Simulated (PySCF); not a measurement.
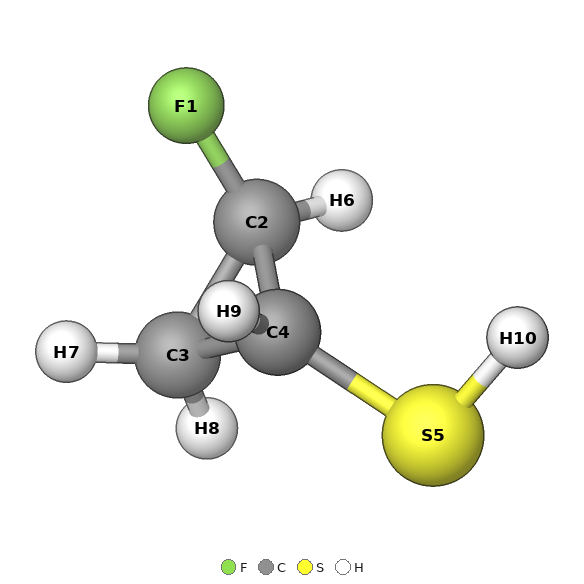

Computed geometry: PBE0-D3(BJ)/def2-SVP optimisation. No frequency run is at hand to confirm it as a minimum. Method: B3LYP/pcJ-1 indirect spin-spin coupling, non-relativistic, gas phase (PySCF 2.14.0). Isotopes: 13C, 19F, 1H, 33S.

Give the spin–spin coupling constants of these pairs, with the number of bonds between them: F1/C2, F1/C4, F1/H6, F1/C3, F1/H7, F1/S5, F1/H8, F1/H9.

```
  pair  bonds apart  J (Hz)
F1, C2            1  −299.5
F1, C4            2     8.1
F1, H6            2    70.5
F1, C3            2     8.6
F1, H7            3    20.8
F1, S5            3    −5.2
F1, H8            3     8.7
F1, H9            3    16.2
```

Density functionals are unreliable for couplings to fluorine, so those rows may be far off.

Cost: the B3LYP/pcJ-1 indirect spin-spin coupling run behind this (10 atoms in its input) took 18 s of wall time on one thread (processor not recorded).
